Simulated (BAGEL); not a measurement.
# GeSiH4O (SMILES [SiH3][O][GeH]) at HF/STO-3G (density fitting with qzvpp-jkfit)

Aim: the electronic atomisation energy of GeSiH4O at HF/STO-3G (density fitting with qzvpp-jkfit), from 5 runs. 

The calculation is run with BAGEL 1.2.2.

12 further runs of the same task are left out: 12 set aside as unsound or not needed.

## Step 1: The structure to begin with

GeSiH4O has 7 atoms, charge 0, and is taken as a singlet. SMILES: `[SiH3][O][GeH]`. Geometry: relaxed at PBE0-D4/def2-TZVP. This is one conformer, not always the lowest.

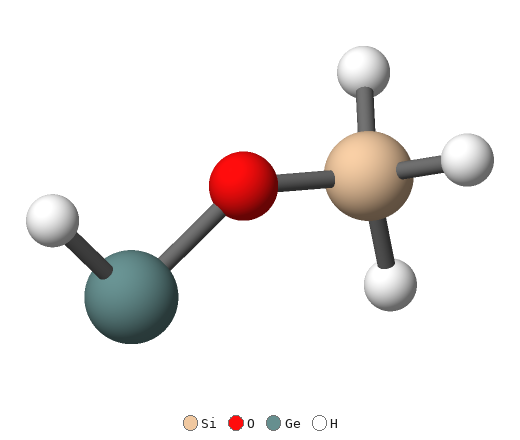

Viewed from a chosen angle; silicon light orange, oxygen red, germanium teal, hydrogen white.

## Step 2: A single-point energy at HF/STO-3G (density fitting with qzvpp-jkfit)

Input file input.json:

```json
{ "bagel" : [

{
  "title" : "molecule",
  "basis" : "sto-3g",
  "df_basis" : "qzvpp-jkfit",
  "angstrom" : true,
  "geometry" : [
    { "atom" : "Si", "xyz" : [   -0.741700,    0.650900,   -0.296500 ] },
    { "atom" : "O", "xyz" : [    0.533500,   -0.139300,    0.373700 ] },
    { "atom" : "Ge", "xyz" : [    1.261400,   -1.756200,    0.134200 ] },
    { "atom" : "H", "xyz" : [   -1.409200,   -0.197600,   -1.323800 ] },
    { "atom" : "H", "xyz" : [   -0.260900,    1.901300,   -0.937500 ] },
    { "atom" : "H", "xyz" : [   -1.722500,    0.988100,    0.766400 ] },
    { "atom" : "H", "xyz" : [    2.400800,   -1.515100,    1.238000 ] }
  ]
},
{ "title" : "hf" },
{ "title" : "print", "file" : "orbitals.molden", "orbitals" : true }

]}
```

Started as:

```sh
$ BAGEL_NUM_THREADS=1 BAGEL input.json > input.out
```

The log of the run:

```text
* using 1 threads per process

  ===============================================================
  ===============================================================

  *** Geometry ***

  { "atom" : "Si", "xyz" : [     -1.401610,      1.230023,     -0.560304 ] },
  { "atom" : "O", "xyz" : [      1.008169,     -0.263239,      0.706191 ] },
  { "atom" : "Ge", "xyz" : [      2.383701,     -3.318737,      0.253601 ] },
  { "atom" : "H", "xyz" : [     -2.663002,     -0.373410,     -2.501619 ] },
  { "atom" : "H", "xyz" : [     -0.493030,      3.592936,     -1.771618 ] },
  { "atom" : "H", "xyz" : [     -3.255053,      1.867238,      1.448286 ] },
  { "atom" : "H", "xyz" : [      4.536854,     -2.863124,      2.339481 ] },

  Number of auxiliary basis functions:      543

  Since a DF basis is specified, we compute 2- and 3-index integrals:
    o Being stored without compression. Storage requirement is 0.006 GB

  Number of basis functions:       36
  Number of electrons      :       58

    * METHOD: MOLECULE                             0.24

  *** RHF ***

  === Nuclear Repulsion ===
   234.9422741142

      * DIIS with orbital gradients will be used.

  === RHF iteration (sto-3g) ===
      0      -2413.44454152          0.01136017           0.04
      1      -2413.48903176          0.00701902           0.04
      2      -2413.50586684          0.00079278           0.04
[... 8 lines of this table left out ...]
     11      -2413.50642013          0.00000001           0.04
    * SCF iteration converged.

    * Permanent dipole moment:
           (    0.139954,     0.021489,     0.131219) a.u.

    * METHOD: HF                                   0.62

    * METHOD: PRINT                                0.00

  ===============================================================
```

Wall time 0.99 s (1 thread of Arm Neoverse V1, shared host).

## Step 3: The Ge atom

Input file calc.json:

```json
{ "bagel" : [

{
  "title" : "molecule",
  "basis" : "sto-3g",
  "df_basis" : "qzvpp-jkfit",
  "angstrom" : true,
  "geometry" : [
    { "atom" : "Ge", "xyz" : [       0.000000,       0.000000,       0.000000 ] }
  ]
},

{
  "title" : "uhf",
  "nopen" : 2
},

{
  "title" : "print",
  "file" : "orbitals.molden",
  "orbitals" : true
}

]}
```

Run the same way, it converges to -2051.63677 Eh (log not shown).

## Step 4: The H atom, same level

Input file input.json:

```json
{ "bagel": [

{
  "title": "molecule",
  "basis": "sto-3g",
  "df_basis": "qzvpp-jkfit",
  "angstrom": true,
  "geometry": [
    { "atom": "H", "xyz": [    0.000000,    0.000000,    0.000000 ] }
  ]
},
{ "title": "uhf", "nopen": 1 },
{ "title": "print", "file": "orbitals.molden", "orbitals": true }

]}
```

Started as:

```sh
$ BAGEL_NUM_THREADS=1 BAGEL input.json > input.out
```

The log of the run:

```text
* using 1 threads per process

  ===============================================================
  ===============================================================

  *** Geometry ***

  { "atom" : "H", "xyz" : [      0.000000,      0.000000,      0.000000 ] },

  Number of auxiliary basis functions:       18

  Since a DF basis is specified, we compute 2- and 3-index integrals:
    o Being stored without compression. Storage requirement is 0.000 GB

  Number of basis functions:        1
  Number of electrons      :        1

    * METHOD: MOLECULE                             0.01

  *** Open-shell HF ***

  === Nuclear Repulsion ===
     0.0000000000

      * DIIS with orbital gradients will be used.

  === UHF iteration (sto-3g) ===
      0         -0.46658185          0.00000000           0.00
    * SCF iteration converged.

    * S^2 (UHF) is 0.7500

    * Permanent dipole moment:
           (    0.000000,     0.000000,     0.000000) a.u.

    * METHOD: UHF                                  0.01

    * METHOD: PRINT                                0.00

  ===============================================================
```

Run time: 0.14 s. Hardware: 1 thread of Arm Neoverse V1, shared host.

## Step 5: The O atom, same level

Input file hf.json:

```json
{ "bagel": [

{
  "title": "molecule",
  "basis": "sto-3g",
  "df_basis": "qzvpp-jkfit",
  "angstrom": "true",
  "geometry": [
    { "atom": "O", "xyz": [    0.000000,    0.000000,    0.000000 ] }
  ]
},
{
  "title": "uhf",
  "nopen": 2
},
{
  "title": "print",
  "file": "orbitals.molden",
  "orbitals": "true"
}

]}
```

Run the same way, it converges to -73.80422 Eh (log not shown).

## Step 6: The Si atom

Input file job.json:

```json
{ "bagel": [

{
  "title": "molecule",
  "basis": "sto-3g",
  "df_basis": "qzvpp-jkfit",
  "angstrom": "true",
  "geometry": [
    { "atom": "Si", "xyz": [       0.000000,       0.000000,       0.000000 ] }
  ]
},

{ "title": "uhf", "nopen": 2 },

{ "title": "print", "file": "orbitals.molden", "orbitals": "true" }

]}
```

Run the same way, it converges to -285.46647 Eh (log not shown).

## Step 7: What came out

At HF/STO-3G (density fitting with qzvpp-jkfit):

| quantity | value |
| --- | --- |
| molecule: total energy | -2413.50642 Eh |
| molecule: dipole moment | 0.49 D |
| molecule: HOMO energy | -5.94 eV |
| molecule: LUMO energy | 5.34 eV |
| molecule: HOMO–LUMO gap | 11.28 eV |
| Ge atom: total energy | -2051.63677 Eh |
| Ge atom: dipole moment | 0.00 D |
| Ge atom: ⟨S²⟩ | 2.000 |
| H atom: total energy | -0.46658 Eh |
| H atom: dipole moment | 0.00 D |
| H atom: ⟨S²⟩ | 0.750 |
| O atom: total energy | -73.80422 Eh |
| O atom: dipole moment | 0.00 D |
| O atom: ⟨S²⟩ | 2.000 |
| Si atom: total energy | -285.46647 Eh |
| Si atom: dipole moment | 0.00 D |
| Si atom: ⟨S²⟩ | 2.000 |
| electronic atomisation energy | 19.936 eV |

In words: Taking the molecule apart into free atoms costs 19.94 eV (460 kcal/mol), before zero-point energy and without spin-orbit coupling. Hartree–Fock lacks the correlation of the bonding pairs, which as a rule makes this value much too low; in minimal bases other errors can mask that. In a minimal basis such a difference can be off by several eV, whatever the method.
